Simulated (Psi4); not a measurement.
# C2H4P+ (SMILES C1=C[PH2+]1): PBE0/aug-cc-pVDZ

Aim: the vertical electron affinity of C2H4P+ at PBE0/aug-cc-pVDZ, from 2 runs. 

Program for the calculation: Psi4 1.11.

**1. The structure to begin with**

C2H4P+: 7 atoms, total charge +1, spin state singlet. SMILES: `C1=C[PH2+]1`. The shape is that of a GFN2-xTB optimisation.

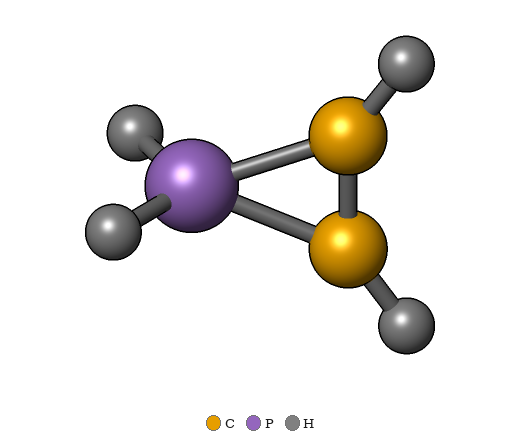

The structure, seen from a chosen angle (carbon amber, phosphorus purple, hydrogen grey).

**2. Energy and forces at PBE0/aug-cc-pVDZ**

run.py

```python
import psi4

psi4.set_memory(1600000000)
psi4.set_num_threads(1)
psi4.set_output_file('c2h4p.out', False)

mol = psi4.geometry("""
1 1
C     -0.778470    -0.566580    -0.234630
C     -0.248980     0.502140    -0.818500
P      0.641320     0.041450     0.655330
H     -1.561160    -1.297370    -0.289630
H     -0.328630     1.179530    -1.645860
H      0.433780     0.766330     1.810910
H      1.842140    -0.625510     0.522380
symmetry c1
""")

psi4.set_options({
    'basis': 'aug-cc-pVDZ',
    'puream': True,
    'e_convergence': 1e-09,
    'd_convergence': 1e-08,
    'scf_type': 'pk',
    'dft_radial_points': 99,
    'dft_spherical_points': 590,
})

e_tot, wfn = psi4.gradient("pbe0", return_wfn=True)
psi4.oeprop(wfn, "MULLIKEN_CHARGES", "QUADRUPOLE", "DIPOLE", title="PBE0")
print('gradient / Eh bohr^-1')
print(e_tot.np.round(6))
print(f'energy = {wfn.energy():.10f} Eh')
for k, v in sorted(psi4.core.scalar_variables().items()):
    print(f'{k:45s} {v:18.10f}')
```

Started as:

```bash
python run.py
```

c2h4p.out:

```text
[...]
  Running in c1 symmetry.
[...]
  Nuclear repulsion =   99.413318340834124
[...]
  Multiplicity = 1
[...]
  Nalpha       = 15
  Nbeta        = 15
[...]
    Number of basis functions: 109
[...]
   @RKS iter   1:  -419.18226891074534    2.63030e-01   5.38396e-03 DIIS/ADIIS
[...]
   @RKS iter  10:  -419.38130410128338   -3.15481e-11   3.92932e-09 DIIS
[...]
  @RKS Final Energy:  -419.38130410128338
   => Energetics <=
    Nuclear Repulsion Energy =             99.4133183408341239
    One-Electron Energy =                -765.3798590168714782
    Two-Electron Energy =                 273.1090699612394701
    DFT Exchange-Correlation Energy =     -26.5238333864855171
    Empirical Dispersion Energy =           0.0000000000000000
    VV10 Nonlocal Energy =                  0.0000000000000000
    Total Energy =                       -419.3813041012833764
[...]
  -Total Gradient:
     Atom            X                  Y                   Z
    ------   -----------------  -----------------  -----------------
       1       -0.016710407272    -0.021016304699     0.004485965087
       2        0.003515112719     0.020043153553    -0.017860557572
       3        0.023354717739     0.001671001958     0.023843811198
       4        0.007940193542     0.009535949074    -0.001463549957
       5       -0.001046406950    -0.009049360752     0.008502009113
       6       -0.001859627156    -0.007384429424    -0.014900851570
       7       -0.015196941376     0.006199699319    -0.002610197770
[...]
 Multipole Moments:
 ------------------------------------------------------------------------------------
     Multipole            Electronic (a.u.)      Nuclear  (a.u.)        Total (a.u.)
 ------------------------------------------------------------------------------------
 L = 1.  Multiply by 2.5417464519 to convert [e a0] to [Debye]
 Dipole X            :          0.7774237           -0.6080926            0.1693311
 Dipole Y            :          0.0528694           -0.0421915            0.0106779
 Dipole Z            :          0.7905216           -0.6166390            0.1738826
 Magnitude           :                                                    0.2429448
 L = 2.  Multiply by 1.3450342976 to convert [e a0^2] to [Debye ang]
 Quadrupole XX       :        -69.3658843           56.5358260          -12.8300583
 Quadrupole XY       :        -10.1571912           11.0030346            0.8458434
[...]
  Mulliken Charges: (a.u.)
   Center  Symbol    Alpha    Beta     Spin     Total
       1     C     2.77149  2.77149  0.00000  0.45702
       2     C     2.77006  2.77006  0.00000  0.45989
       3     P     7.49198  7.49198  0.00000  0.01603
       4     H     0.68734  0.68734  0.00000 -0.37468
       5     H     0.68778  0.68778  0.00000 -0.37555
       6     H     0.29562  0.29562  0.00000  0.40875
       7     H     0.29573  0.29573  0.00000  0.40855
   Total alpha = 15.00000, Total beta = 15.00000, Total charge =  1.00000
```

The script printed:

```text
gradient / Eh bohr^-1
[[-0.01671  -0.021016  0.004486]
 [ 0.003515  0.020043 -0.017861]
 [ 0.023355  0.001671  0.023844]
 [ 0.00794   0.009536 -0.001464]
 [-0.001046 -0.009049  0.008502]
 [-0.00186  -0.007384 -0.014901]
 [-0.015197  0.0062   -0.00261 ]]
energy = -419.3813041013 Eh
CURRENT ENERGY                                   -419.3813041013
CURRENT REFERENCE ENERGY                         -419.3813041013
DD SOLVATION ENERGY                                 0.0000000000
DFT FUNCTIONAL TOTAL ENERGY                      -419.3813041013
DFT TOTAL ENERGY                                 -419.3813041013
DFT VV10 ENERGY                                     0.0000000000
DFT XC ENERGY                                     -26.5238333865
GRID ELECTRONS ALPHA                               15.0000003365
GRID ELECTRONS BETA                                15.0000003365
GRID ELECTRONS TOTAL                               30.0000006730
NUCLEAR REPULSION ENERGY                           99.4133183408
ONE-ELECTRON ENERGY                              -765.3798590169
PCM POLARIZATION ENERGY                             0.0000000000
PE ENERGY                                           0.0000000000
SCF ITERATION ENERGY                             -419.3813041013
SCF ITERATIONS                                     10.0000000000
SCF TOTAL ENERGY                                 -419.3813041013
TWO-ELECTRON ENERGY                               273.1090699612
XC GRID RADIAL POINTS                              99.0000000000
XC GRID SPHERICAL POINTS                          590.0000000000
XC GRID TOTAL POINTS                           393490.0000000000
```

Wall time 58 s (1 thread of Intel Xeon Platinum 8259CL at 2.50GHz (Skylake/Cascade Lake), shared host); peak memory 0.65 GiB.

**3. Doublet neutral C2H4P: a single-point energy at UPBE0/aug-cc-pVDZ**

calc.inp

```
memory 1.6 GB

molecule {
  0 2
  C
  C 1 1.327941
  P 2 1.782427 1 68.13592
  H 1 1.072233 2 144.78762 3 179.73107
  H 2 1.072253 1 144.89185 4 -0.4492
  H 3 1.379815 2 118.78875 5 77.8421
  H 3 1.380029 6 117.73989 1 -154.58298
  symmetry c1
}

set {
  reference            uks
  puream               true
  e_convergence        1e-09
  d_convergence        1e-08
  scf_type             pk
  dft_radial_points    99
  dft_spherical_points 590
  maxiter              200
}

energy_value, wavefunction = energy("pbe0/aug-cc-pVDZ", return_wfn=True)
oeprop(wavefunction, "LOWDIN_CHARGES", "QUADRUPOLE", "WIBERG_LOWDIN_INDICES")
```

Started as:

```bash
psi4 -i calc.inp -o calc.out -n 1
```

calc.out:

```text
[...]
  Running in c1 symmetry.
[...]
  Nuclear repulsion =   99.413293700351318
[...]
  Multiplicity = 2
[...]
  Nalpha       = 16
  Nbeta        = 15
[...]
    Number of basis functions: 109
[...]
   @UKS iter   1:  -419.05410959319948    3.91188e-01   8.34932e-03 ADIIS/DIIS
[...]
   @UKS iter  17:  -419.55083001359151   -1.66551e-11   2.48336e-09 DIIS
[...]
   @S^2 Observed:                7.557979254E-01
[...]
    Orbital Energies [Eh]
    ---------------------
    Alpha Occupied:
       1A    -77.301787     2A    -10.233908     3A    -10.233014
       4A     -6.682417     5A     -4.819621     6A     -4.818151
       7A     -4.815695     8A     -0.867074     9A     -0.650773
      10A     -0.572476    11A     -0.506863    12A     -0.482016
      13A     -0.373675    14A     -0.321782    15A     -0.319815
      16A     -0.093386
    Alpha Virtual:
      17A     -0.023930    18A     -0.018602    19A      0.007969
      20A      0.019909    21A      0.020229    22A      0.030602
      23A      0.060978    24A      0.068328    25A      0.076680
[...]
  @UKS Final Energy:  -419.55083001359151
   => Energetics <=
    Nuclear Repulsion Energy =             99.4132937003513177
    One-Electron Energy =                -772.9645075742987501
    Two-Electron Energy =                 280.7353117293799869
    DFT Exchange-Correlation Energy =     -26.7349278690240624
    Empirical Dispersion Energy =           0.0000000000000000
    VV10 Nonlocal Energy =                  0.0000000000000000
    Total Energy =                       -419.5508300135915078
[...]
 Multipole Moments:
 ------------------------------------------------------------------------------------
     Multipole            Electronic (a.u.)      Nuclear  (a.u.)        Total (a.u.)
 ------------------------------------------------------------------------------------
 L = 1.  Multiply by 2.5417464519 to convert [e a0] to [Debye]
 Dipole X            :          0.0032324           -0.0010253            0.0022071
 Dipole Y            :         -1.8328154            0.8670481           -0.9657673
 Dipole Z            :          0.0051740           -0.0052961           -0.0001220
 Magnitude           :                                                    0.9657698
 L = 2.  Multiply by 1.3450342976 to convert [e a0^2] to [Debye ang]
 Quadrupole XX       :        -31.1798443            9.9649981          -21.2148461
 Quadrupole XY       :          0.0047049           -0.0075522           -0.0028472
[...]
```

Run time: 74 s. Hardware: 1 thread of Intel Xeon Platinum 8259CL at 2.50GHz (Skylake/Cascade Lake), shared host; peak memory 0.65 GiB.

**4. Outcome**

At PBE0/aug-cc-pVDZ:

| quantity | value |
| --- | --- |
| singlet C2H4P+: total energy | -419.38130 Eh |
| singlet C2H4P+: HOMO energy | -15.07 eV |
| singlet C2H4P+: LUMO energy | -6.71 eV |
| singlet C2H4P+: HOMO–LUMO gap | 8.36 eV |
| singlet C2H4P+: largest force on an atom | 1.718 eV/Å |
| doublet neutral C2H4P: total energy | -419.55083 Eh |
| doublet neutral C2H4P: dipole moment | 2.45 D |
| doublet neutral C2H4P: HOMO energy (highest over α and β) | -2.54 eV |
| doublet neutral C2H4P: LUMO energy (lowest over α and β) | -0.65 eV |
| doublet neutral C2H4P: ⟨S²⟩ | 0.756 |
| vertical electron affinity (to the doublet neutral) | 4.613 eV |

At fixed nuclei the extra electron is bound by 4.61 eV (106 kcal/mol). The largest force (singlet C2H4P+) is 1.72 eV/Å: the shape isn't a stationary point for this species at this level.
